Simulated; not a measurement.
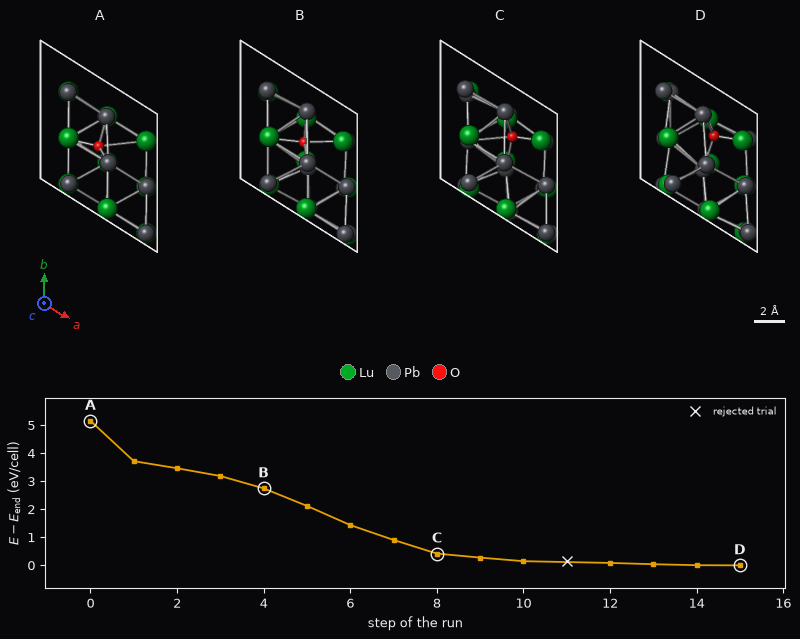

Frames of a relaxation of a defect cell of composition Lu9Pb18O, marked on the history of the run. A ball-and-stick model of the cell of the calculation (origin shifted), seen along the c axis.

Atoms near the defect were shaken at random by about 0.05 Å in each direction, so part of the fall in energy undoes that.

The calculation used DFT PBEsol, scalar-relativistic, plane waves, PAW. Settings: plane-wave cutoff 420 eV; k-point mesh 3 × 3 × 3; occupations gaussian; smearing width 0.05 eV; no spin polarisation; atoms relaxed in a fixed cell; force threshold 0.03 eV/Å; at most 40 steps.

Question: What happens along the run?

Answer: The run was cut off at its time limit before the relaxation converged, so the last structure is only a point on the way. The atom that moves furthest is the O atom (1.49 Å along [1 1 0]). By element the largest moves are O 1.49 Å, Pb 0.57 Å, Lu 0.26 Å. The cell doesn't change. Some distances before and after: Lu–O 3.326 → 2.007 Å, O–Pb 2.100 → 3.380 Å, Lu–O 3.256 → 2.006 Å, O–Pb 2.202 → 3.376 Å. Bonds break, among them: O–Pb (2.10 → 3.38 Å). Among the angles between lasting bonds that change: Pb–Pb–O 104.7° → 133.5°, Pb–Pb–O 106.7° → 133.4°, Pb–Pb–O 107.9° → 133.3°. Over 14 accepted moves (15 points after the start) the energy falls by 5.156 eV per cell of the calculation. The largest force component goes from 4.2 to 0.049 eV/Å. The line search rejected the trial step at point 11 of the run. From step 0 to 4: the O atom moves most (0.55 Å), energy −2.410 eV per cell of the calculation. From step 4 to 8: the O atom moves most (0.78 Å), energy −2.326 eV per cell of the calculation. From step 8 to 15: a Lu atom moves most (0.38 Å), energy −0.420 eV per cell of the calculation.

```
step  E − E(0), meV/atom  largest force component, eV/Å      note
   0                0.00                         4.1651          
   1              -51.33                         0.8877          
   2              -60.40                         0.5608          
   3              -70.26                         1.2606          
   4              -86.06                         1.9684          
   5             -108.37                         2.5060          
   6             -132.80                         2.4689          
   7             -151.76                         1.5024          
   8             -169.14                         0.7894          
   9             -174.27                         0.4212          
  10             -178.82                         0.1585          
  11             -178.49                         0.4234  rejected
  12             -181.04                         0.1310          
  13             -182.68                         0.0492          
  14             -183.95                         0.0451          
  15             -184.13                         0.0492
```

The PBEsol relaxation behind this (28 atoms in its input) was stopped at its time limit after 32 min of wall time on 8 threads of Arm Neoverse V2, with a peak memory of 8.3 GiB. Command: `dft run input.yaml --threads 8 --pin off --max-ram 14336MiB --backend cpu --events-out ev --progress --plain --runs-dir out`. The host was shared with other jobs. The program was a development build.
